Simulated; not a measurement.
Molecular dynamics of AlNH$_{5}$F$_{3}$ (part 3 of 4)

Continued. System: AlNH$_{5}$F$_{3}$. Method: RKS r2SCAN-D4/def2-SVP. It belongs to a series of runs on one base structure; here: dynamics from the highest image of the converged band.

Geometry of the input (Å):
```
Al -0.5597  -0.6042  0.6715
H  1.2066  -0.9278  0.8884
F  -1.0272  -2.1420  0.2539
F  -0.9296  0.0609  2.1468
H  0.7143  0.8043  -0.8203
N  -0.6089  0.6254  -0.7273
H  1.4642  -0.3265  0.3420
F  1.7996  0.7107  -0.6262
H  -0.9906  0.2860  -1.6121
H  -1.0688  1.5132  -0.5167
```

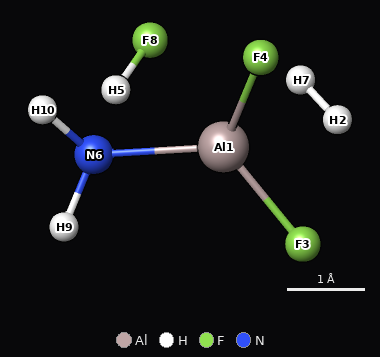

**Figure 1.** The geometry at step 65 of the log (ball-and-stick view, seen at a tilt; atoms are numbered from 1 in the order of the input).

### Trajectory as extended XYZ, continued
```
10
Properties=species:S:1:pos:R:3:forces:R:3 step=9 time_fs=4.5 energy=-16309.08306 temperature=249.4
Al   -0.5704   -0.5906    0.6638   -0.0683  -0.2109  -0.5306
H     1.2764   -1.0255    0.8951   -0.2259  -0.1411   0.0999
F    -1.0140   -2.1529    0.2650    0.1313   0.3604   0.1107
F    -0.9161    0.0552    2.1513    0.0948   0.0165  -0.0179
H     0.7417    0.7602   -0.8049    0.0456   0.1933  -0.1491
N    -0.6216    0.6356   -0.7524   -0.3448   0.1285   0.1531
H     1.5344   -0.4557    0.3608   -0.2362   0.1280   0.0250
F     1.7864    0.7065   -0.6093    0.3434   0.0542  -0.0690
H    -1.0017    0.3939   -1.6715    0.1010  -0.3335   0.1660
H    -1.0160    1.5633   -0.5556    0.1592  -0.1954   0.2118
10
Properties=species:S:1:pos:R:3:forces:R:3 step=14 time_fs=7.0 energy=-16309.03755 temperature=205.9
Al   -0.5765   -0.5836    0.6581   -0.1150  -0.2693  -0.7082
H     1.2976   -1.0927    0.9086   -0.1285   0.1643  -0.1849
F    -1.0062   -2.1576    0.2716    0.1621   0.4968   0.1316
F    -0.9082    0.0521    2.1537    0.1310   0.0208  -0.0609
H     0.7612    0.7496   -0.8068   -0.0956   0.1928  -0.1848
N    -0.6303    0.6430   -0.7640   -0.2286  -1.0287  -0.5686
H     1.5573   -0.5158    0.3709   -0.4071  -0.1437   0.3111
F     1.7803    0.7044   -0.6002    0.5834   0.0564  -0.0330
H    -1.0081    0.4243   -1.7103    0.3382  -0.1992   0.9087
H    -0.9698    1.5672   -0.5644   -0.2399   0.7096   0.3890
10
Properties=species:S:1:pos:R:3:forces:R:3 step=19 time_fs=9.5 energy=-16309.04979 temperature=217.2
Al   -0.5829   -0.5772    0.6508   -0.1799  -0.2063  -0.7913
H     1.3102   -1.1526    0.9133   -0.2034  -0.0094  -0.0173
F    -0.9979   -2.1607    0.2786    0.1818   0.5706   0.1353
F    -0.8999    0.0490    2.1559    0.1746   0.0012  -0.1461
H     0.7758    0.7500   -0.8193   -0.0763   0.1191  -0.1329
N    -0.6400    0.6468   -0.7774   -0.0199  -0.0672   0.8593
H     1.5572   -0.5823    0.3973   -0.3171   0.0090   0.1612
F     1.7760    0.7025   -0.5912    0.6137   0.1105  -0.0443
H    -0.9982    0.4413   -1.7041   -0.1508  -0.3250  -0.0929
H    -0.9343    1.6029   -0.5527   -0.0227  -0.2025   0.0688
10
Properties=species:S:1:pos:R:3:forces:R:3 step=23 time_fs=11.5 energy=-16309.03311 temperature=201.6
Al   -0.5883   -0.5724    0.6437   -0.2118  -0.1222  -0.7596
H     1.3117   -1.2006    0.9161   -0.3321  -0.3331   0.2730
F    -0.9908   -2.1619    0.2845    0.1762   0.5787   0.1200
F    -0.8929    0.0465    2.1574    0.2027  -0.0231  -0.2374
H     0.7842    0.7557   -0.8351    0.0361   0.0348  -0.0385
N    -0.6478    0.6493   -0.7857    0.1981   0.5715   1.8431
H     1.5433   -0.6352    0.4255   -0.1303   0.3247  -0.1343
F     1.7739    0.7012   -0.5841    0.4934   0.1469  -0.0718
H    -0.9947    0.4417   -1.6988   -0.4814  -0.3374  -0.7683
H    -0.9081    1.6269   -0.5392    0.0491  -0.8408  -0.2262
10
Properties=species:S:1:pos:R:3:forces:R:3 step=28 time_fs=14.0 energy=-16309.06011 temperature=227.1
Al   -0.5954   -0.5666    0.6334   -0.1874  -0.0499  -0.5763
H     1.2966   -1.2759    0.9319   -0.2269  -0.0202   0.0216
F    -0.9815   -2.1618    0.2922    0.1196   0.5187   0.0701
F    -0.8836    0.0434    2.1585    0.2118  -0.0485  -0.3588
H     0.7969    0.7644   -0.8564    0.1033  -0.0651   0.0785
N    -0.6569    0.6541   -0.7899    0.1045  -0.5644   0.5974
H     1.5184   -0.6862    0.4556   -0.1380   0.0753   0.0572
F     1.7728    0.7000   -0.5754    0.3743   0.1375  -0.0758
H    -1.0127    0.4268   -1.7236   -0.1027   0.0815   0.3727
H    -0.8750    1.6181   -0.5335   -0.2585  -0.0648  -0.1866
10
Properties=species:S:1:pos:R:3:forces:R:3 step=33 time_fs=16.5 energy=-16309.05299 temperature=220.8
Al   -0.6030   -0.5609    0.6218   -0.1631   0.0446  -0.3050
H     1.2681   -1.3519    0.9489   -0.0911   0.3896  -0.2694
F    -0.9717   -2.1600    0.3001    0.0395   0.3966   0.0046
F    -0.8736    0.0401    2.1585    0.2100  -0.0724  -0.4747
H     0.8152    0.7693   -0.8734    0.0672  -0.1151   0.1355
N    -0.6655    0.6564   -0.7913    0.0898  -1.5671  -0.1989
H     1.4852   -0.7332    0.4893   -0.1516  -0.2729   0.2914
F     1.7728    0.6993   -0.5670    0.3666   0.1102  -0.0499
H    -1.0379    0.4156   -1.7302    0.1053   0.2900   0.8811
H    -0.8568    1.6065   -0.5382   -0.4726   0.7966  -0.0146
10
Properties=species:S:1:pos:R:3:forces:R:3 step=37 time_fs=18.5 energy=-16309.08799 temperature=254.0
Al   -0.6093   -0.5563    0.6120   -0.1783   0.1542  -0.0613
H     1.2405   -1.3987    0.9529   -0.1833   0.0628  -0.0225
F    -0.9639   -2.1577    0.3065   -0.0188   0.2728  -0.0469
F    -0.8651    0.0373    2.1574    0.2106  -0.0909  -0.5521
H     0.8328    0.7686   -0.8814   -0.0205  -0.1058   0.1187
N    -0.6721    0.6540   -0.7926    0.2013  -0.4551   0.7710
H     1.4527   -0.7800    0.5270    0.0541   0.0600   0.0286
F     1.7737    0.6989   -0.5604    0.4367   0.0914  -0.0074
H    -1.0554    0.4177   -1.7019   -0.2323   0.0487  -0.0583
H    -0.8612    1.6250   -0.5438   -0.2694  -0.0381  -0.1698
10
Properties=species:S:1:pos:R:3:forces:R:3 step=42 time_fs=21.0 energy=-16309.08463 temperature=251.3
Al   -0.6175   -0.5503    0.5996   -0.1699   0.2240   0.2899
H     1.1956   -1.4560    0.9578   -0.2524  -0.2511   0.1713
F    -0.9541   -2.1540    0.3143   -0.1078   0.1006  -0.1180
F    -0.8539    0.0336    2.1545    0.1941  -0.0946  -0.6058
H     0.8528    0.7623   -0.8855   -0.1786  -0.0595   0.0466
N    -0.6796    0.6496   -0.7911    0.1836   0.6633   1.2715
H     1.4160   -0.8331    0.5744    0.2610   0.3942  -0.1873
F     1.7761    0.6987   -0.5521    0.5610   0.0440   0.0763
H    -1.0910    0.4215   -1.6730   -0.4689  -0.2095  -0.7474
H    -0.8800    1.6428   -0.5600   -0.0220  -0.8115  -0.1972
10
Properties=species:S:1:pos:R:3:forces:R:3 step=47 time_fs=23.5 energy=-16309.09797 temperature=263.8
Al   -0.6261   -0.5437    0.5879   -0.0820   0.1548   0.6601
H     1.1378   -1.5223    0.9694    0.0515   0.4246  -0.2203
F    -0.9447   -2.1501    0.3217   -0.2256  -0.0720  -0.1965
F    -0.8421    0.0295    2.1496    0.1481  -0.0647  -0.5930
H     0.8631    0.7523   -0.8865   -0.1488  -0.0193   0.0361
N    -0.6865    0.6472   -0.7851   -0.4196  -0.2661  -0.5942
H     1.3925   -0.8685    0.6141    0.0750  -0.2298   0.1694
F     1.7802    0.6987   -0.5436    0.4606  -0.0089   0.0939
H    -1.1491    0.4154   -1.6776    0.2369  -0.0239   0.4797
H    -0.9019    1.6211   -0.5859   -0.0961   0.1054   0.1646
10
Properties=species:S:1:pos:R:3:forces:R:3 step=51 time_fs=25.5 energy=-16309.07100 temperature=238.1
Al   -0.6331   -0.5383    0.5796    0.0018   0.0570   0.8997
H     1.0922   -1.5609    0.9715    0.1436   0.4508  -0.2182
F    -0.9376   -2.1470    0.3272   -0.3087  -0.1822  -0.2516
F    -0.8323    0.0262    2.1444    0.1068  -0.0221  -0.5324
H     0.8653    0.7434   -0.8855    0.0602   0.0085   0.0918
N    -0.6931    0.6448   -0.7815   -0.5937  -0.7768  -1.3221
H     1.3782   -0.9030    0.6510    0.0657  -0.2393   0.1572
F     1.7845    0.6986   -0.5365    0.1790  -0.0360   0.0314
H    -1.1888    0.4083   -1.6670    0.5041  -0.0188   0.7623
H    -0.9231    1.6044   -0.6010   -0.1589   0.7590   0.3818
10
Properties=species:S:1:pos:R:3:forces:R:3 step=56 time_fs=28.0 energy=-16309.06461 temperature=231.6
Al   -0.6419   -0.5313    0.5710    0.0976  -0.0783   1.0755
H     1.0412   -1.5899    0.9646   -0.0561  -0.2145   0.0789
F    -0.9297   -2.1438    0.3334   -0.3864  -0.2741  -0.3050
F    -0.8197    0.0219    2.1364    0.0576   0.0550  -0.3812
H     0.8717    0.7329   -0.8794    0.2084   0.0554   0.0996
N    -0.7036    0.6395   -0.7815   -0.3266   0.5848  -0.3042
H     1.3659   -0.9542    0.7035    0.3492   0.4136  -0.1320
F     1.7904    0.6985   -0.5277   -0.0452  -0.0647  -0.0047
H    -1.2154    0.3967   -1.6207   -0.0394  -0.3061  -0.3674
H    -0.9560    1.6161   -0.6009    0.1409  -0.1711   0.2404
10
Properties=species:S:1:pos:R:3:forces:R:3 step=60 time_fs=30.0 energy=-16309.03564 temperature=203.9
Al   -0.6488   -0.5259    0.5658    0.1939  -0.2110   1.0912
H     0.9999   -1.6177    0.9605    0.1347  -0.0109  -0.0097
F    -0.9243   -2.1418    0.3376   -0.4442  -0.3265  -0.3387
F    -0.8095    0.0186    2.1291    0.0103   0.1405  -0.1902
H     0.8847    0.7268   -0.8706    0.0562   0.0931  -0.0057
N    -0.7130    0.6366   -0.7827   -0.1583   1.2875   0.2692
H     1.3689   -0.9819    0.7417    0.1979   0.2011  -0.0413
F     1.7950    0.6982   -0.5206    0.0697  -0.0853   0.0696
H    -1.2359    0.3756   -1.5943   -0.3448  -0.3628  -0.8985
H    -0.9777    1.6226   -0.5899    0.2848  -0.7258   0.0540
10
Properties=species:S:1:pos:R:3:forces:R:3 step=65 time_fs=32.5 energy=-16309.02198 temperature=190.4
Al   -0.6570   -0.5195    0.5615    0.3145  -0.4097   0.9318
H     0.9579   -1.6499    0.9541    0.5367   0.4593  -0.1320
F    -0.9187   -2.1402    0.3420   -0.4954  -0.3483  -0.3673
F    -0.7968    0.0149    2.1195   -0.0491   0.2677   0.1151
H     0.9025    0.7241   -0.8604   -0.2085   0.1173  -0.1496
N    -0.7257    0.6373   -0.7840   -0.5419   0.0378  -0.8468
H     1.3808   -1.0089    0.7880   -0.1831  -0.2856   0.0814
F     1.8011    0.6976   -0.5115    0.2877  -0.0958   0.1797
H    -1.2743    0.3336   -1.6003    0.3348   0.1907   0.1662
H    -0.9916    1.5979   -0.5730    0.0044   0.0666   0.0215
10
Properties=species:S:1:pos:R:3:forces:R:3 step=70 time_fs=35.0 energy=-16308.98641 temperature=156.3
Al   -0.6644   -0.5141    0.5593    0.3981  -0.6149   0.6285
H     0.9440   -1.6606    0.9414    0.2091  -0.1316   0.0226
F    -0.9148   -2.1397    0.3451   -0.5044  -0.2927  -0.3801
F    -0.7842    0.0120    2.1102   -0.0884   0.4002   0.4426
H     0.9102    0.7284   -0.8582   -0.0511   0.1046  -0.0895
N    -0.7405    0.6383   -0.7886   -0.4171  -0.9266  -1.1624
H     1.3859   -1.0470    0.8377    0.1553   0.2800  -0.0657
F     1.8080    0.6967   -0.5019    0.0403  -0.0882   0.1079
H    -1.2956    0.3016   -1.6010    0.5269   0.5127   0.4882
H    -1.0053    1.5772   -0.5546   -0.2688   0.7565   0.0081
10
Properties=species:S:1:pos:R:3:forces:R:3 step=74 time_fs=37.0 energy=-16308.98019 temperature=150.0
Al   -0.6698   -0.5107    0.5585    0.4633  -0.7443   0.3501
H     0.9437   -1.6717    0.9313    0.0604  -0.3528   0.0487
F    -0.9127   -2.1400    0.3468   -0.4960  -0.2312  -0.3807
F    -0.7743    0.0107    2.1038   -0.1112   0.5004   0.6894
H     0.9138    0.7362   -0.8603    0.2002   0.0732   0.0351
N    -0.7536    0.6367   -0.7955    0.0557   0.1408   0.0302
H     1.3947   -1.0686    0.8754    0.2885   0.4884  -0.0917
F     1.8137    0.6958   -0.4940   -0.2957  -0.0681  -0.0139
H    -1.2922    0.2960   -1.5839   -0.0881   0.2477  -0.3991
H    -1.0260    1.5878   -0.5402   -0.0770  -0.0542  -0.2681
10
Properties=species:S:1:pos:R:3:forces:R:3 step=79 time_fs=39.5 energy=-16308.95953 temperature=130.4
Al   -0.6756   -0.5080    0.5582    0.5127  -0.8380  -0.0115
H     0.9506   -1.6989    0.9210    0.5157   0.3003   0.0276
F    -0.9116   -2.1410    0.3478   -0.4700  -0.1688  -0.3693
F    -0.7623    0.0104    2.0978   -0.1281   0.5969   0.9314
H     0.9282    0.7499   -0.8613    0.1706   0.0420   0.0551
N    -0.7697    0.6355   -0.8039    0.3047   0.8986   0.8388
H     1.4169   -1.0749    0.9179   -0.2225  -0.1709  -0.0790
F     1.8199    0.6944   -0.4841   -0.3378  -0.0434  -0.0325
H    -1.2942    0.3011   -1.5863   -0.4467   0.0234  -0.9189
H    -1.0553    1.5961   -0.5371    0.1014  -0.6400  -0.4416
10
Properties=species:S:1:pos:R:3:forces:R:3 step=84 time_fs=42.0 energy=-16308.98402 temperature=153.7
Al   -0.6802   -0.5071    0.5579    0.4553  -0.8663  -0.3284
H     0.9844   -1.7130    0.9126    0.2997   0.1075   0.0441
F    -0.9119   -2.1425    0.3476   -0.4092  -0.0919  -0.3452
F    -0.7507    0.0120    2.0947   -0.1114   0.6328   1.0303
H     0.9512    0.7663   -0.8598   -0.1756   0.0429  -0.0737
N    -0.7848    0.6373   -0.8095   -0.2215  -0.4518  -0.5519
H     1.4298   -1.0864    0.9555   -0.0637   0.0166  -0.0952
F     1.8252    0.6930   -0.4742   -0.0357  -0.0493   0.0958
H    -1.3161    0.3110   -1.6333    0.3788   0.3665   0.3509
H    -1.0806    1.5742   -0.5579   -0.1167   0.2929  -0.1267
10
Properties=species:S:1:pos:R:3:forces:R:3 step=88 time_fs=44.0 energy=-16308.98109 temperature=151.2
Al   -0.6832   -0.5078    0.5572    0.3929  -0.8087  -0.4655
H     1.0248   -1.7195    0.9075   -0.0974  -0.3821  -0.0055
F    -0.9132   -2.1440    0.3467   -0.3523  -0.0360  -0.3233
F    -0.7417    0.0147    2.0945   -0.0864   0.6129   0.9740
H     0.9637    0.7812   -0.8610   -0.2325   0.0284  -0.0738
N    -0.7974    0.6378   -0.8152   -0.2800  -0.8970  -0.9422
H     1.4369   -1.0952    0.9817    0.2859   0.5045  -0.0433
F     1.8292    0.6917   -0.4662   -0.0279  -0.0452   0.1029
H    -1.3214    0.3324   -1.6622    0.5840   0.2828   0.6754
H    -1.1048    1.5650   -0.5812   -0.1863   0.7406   0.1014
10
Properties=species:S:1:pos:R:3:forces:R:3 step=93 time_fs=46.5 energy=-16309.00500 temperature=173.9
Al   -0.6861   -0.5103    0.5554    0.3630  -0.6144  -0.4558
H     1.0735   -1.7426    0.9014    0.1724   0.1930   0.0693
F    -0.9157   -2.1459    0.3446   -0.2963  -0.0127  -0.2997
F    -0.7306    0.0198    2.0971   -0.0643   0.5341   0.7426
H     0.9691    0.8009   -0.8652    0.0726  -0.0448   0.1207
N    -0.8140    0.6358   -0.8253    0.0330   0.5356   0.3788
H     1.4577   -1.0845    1.0114   -0.0602  -0.0671  -0.1219
F     1.8340    0.6899   -0.4559   -0.4092   0.0131  -0.0767
H    -1.3013    0.3710   -1.6697   -0.0388  -0.3001  -0.4084
H    -1.1420    1.5851   -0.6062    0.2278  -0.2367   0.0510
10
Properties=species:S:1:pos:R:3:forces:R:3 step=98 time_fs=49.0 energy=-16308.99509 temperature=164.6
Al   -0.6882   -0.5141    0.5525    0.3036  -0.3395  -0.3326
H     1.1306   -1.7566    0.8994    0.1846   0.3996   0.1109
F    -0.9192   -2.1479    0.3416   -0.2351  -0.0117  -0.2742
F    -0.7197    0.0266    2.1019   -0.0384   0.4013   0.3817
H     0.9776    0.8181   -0.8629    0.1433  -0.0862   0.1892
N    -0.8306    0.6357   -0.8341    0.1080   0.9478   0.8114
H     1.4767   -1.0753    1.0341   -0.1404  -0.2782  -0.1623
F     1.8376    0.6882   -0.4458   -0.5287   0.0464  -0.1395
H    -1.2808    0.3938   -1.6975   -0.1703  -0.4874  -0.6609
H    -1.1671    1.5948   -0.6275    0.3736  -0.5920   0.0762
10
Properties=species:S:1:pos:R:3:forces:R:3 step=102 time_fs=51.0 energy=-16309.00451 temperature=173.5
Al   -0.6894   -0.5177    0.5497    0.2244  -0.0952  -0.1968
H     1.1836   -1.7530    0.9019   -0.1729  -0.2402  -0.0231
F    -0.9225   -2.1495    0.3385   -0.1790  -0.0154  -0.2518
F    -0.7111    0.0330    2.1067   -0.0144   0.2695   0.0497
H     0.9897    0.8284   -0.8535   -0.1209  -0.0516   0.0581
N    -0.8436    0.6382   -0.8389   -0.0589  -0.2156  -0.2985
H     1.4867   -1.0777    1.0458    0.1764   0.3488  -0.0210
F     1.8394    0.6870   -0.4381   -0.2741   0.0129  -0.0162
H    -1.2703    0.3924   -1.7448    0.3432  -0.1796   0.4844
H    -1.1724    1.5804   -0.6411    0.0762   0.1664   0.2151
10
Properties=species:S:1:pos:R:3:forces:R:3 step=107 time_fs=53.5 energy=-16308.98856 temperature=158.3
Al   -0.6904   -0.5224    0.5458    0.1755   0.2169   0.0171
H     1.2416   -1.7589    0.9044   -0.1358  -0.0538   0.0119
F    -0.9271   -2.1516    0.3340   -0.1269  -0.0347  -0.2286
F    -0.7004    0.0417    2.1128   -0.0025   0.1038  -0.3596
H     0.9974    0.8387   -0.8391   -0.3150  -0.0210  -0.0456
N    -0.8599    0.6403   -0.8460    0.1944  -1.0195  -0.4787
H     1.5074   -1.0644    1.0589    0.0862   0.1473  -0.0510
F     1.8408    0.6854   -0.4284   -0.0908  -0.0102   0.0725
H    -1.2398    0.3814   -1.7783    0.3802   0.0230   0.8552
H    -1.1760    1.5734   -0.6466   -0.1653   0.6482   0.2068
10
Properties=species:S:1:pos:R:3:forces:R:3 step=112 time_fs=56.0 energy=-16308.97826 temperature=148.2
Al   -0.6911   -0.5266    0.5420    0.1681   0.4781   0.2522
H     1.2920   -1.7661    0.9080    0.0202   0.5064   0.1371
F    -0.9322   -2.1537    0.3287   -0.0864  -0.0377  -0.2065
F    -0.6898    0.0507    2.1177   -0.0072  -0.0442  -0.7137
H     0.9892    0.8471   -0.8259    0.0046  -0.0910   0.1099
N    -0.8753    0.6389   -0.8544    0.5872   0.1515   1.3354
H     1.5329   -1.0442    1.0684   -0.1171  -0.4307  -0.1739
F     1.8418    0.6839   -0.4185   -0.4446   0.0645  -0.0946
H    -1.1900    0.3696   -1.7698   -0.2243  -0.1874  -0.4893
H    -1.1866    1.5962   -0.6419    0.0993  -0.4094  -0.1565
10
Properties=species:S:1:pos:R:3:forces:R:3 step=116 time_fs=58.0 energy=-16308.95549 temperature=126.3
Al   -0.6913   -0.5292    0.5393    0.1377   0.6070   0.4115
H     1.3320   -1.7542    0.9159   -0.1763  -0.0453   0.0178
F    -0.9364   -2.1555    0.3241   -0.0439  -0.0071  -0.1836
F    -0.6812    0.0579    2.1201   -0.0098  -0.1460  -0.9282
H     0.9815    0.8503   -0.8114    0.1793  -0.1211   0.1770
N    -0.8860    0.6377   -0.8576    0.7019   0.3217   1.7702
H     1.5496   -1.0424    1.0694    0.0552   0.0999  -0.0498
F     1.8416    0.6828   -0.4108   -0.6388   0.1010  -0.1757
H    -1.1567    0.3535   -1.7769   -0.3328  -0.1456  -0.7276
H    -1.1922    1.6024   -0.6432    0.1275  -0.6644  -0.3116
10
Properties=species:S:1:pos:R:3:forces:R:3 step=121 time_fs=60.5 energy=-16308.94430 temperature=115.4
Al   -0.6913   -0.5313    0.5368    0.0837   0.6414   0.5529
H     1.3722   -1.7434    0.9264   -0.2669  -0.3348  -0.0366
F    -0.9419   -2.1578    0.3177    0.0090   0.0616  -0.1511
F    -0.6706    0.0664    2.1204   -0.0150  -0.2385  -1.0838
H     0.9794    0.8483   -0.7849   -0.0574  -0.0437   0.0211
N    -0.8966    0.6367   -0.8557    0.7048  -1.1779   0.2049
H     1.5737   -1.0332    1.0683    0.1197   0.3628   0.0094
F     1.8397    0.6817   -0.4016   -0.3883   0.0513  -0.0516
H    -1.1300    0.3290   -1.8138    0.0176   0.3467   0.6893
H    -1.1948    1.5815   -0.6601   -0.2072   0.3310  -0.1546
```

Timing: the r2SCAN-D4/def2-SVP dynamics run behind this (10 atoms in its input) took 4.3 min of wall time on 2 threads of Intel Xeon 6975P-C (Granite Rapids), with a peak memory of 0.18 GiB. Launch command: `dft run input.yaml --threads 2 --pin off --max-ram 3072MiB --backend cpu --events-out ev --progress --plain --runs-dir out`. The host was shared with other jobs. The program was a development build.
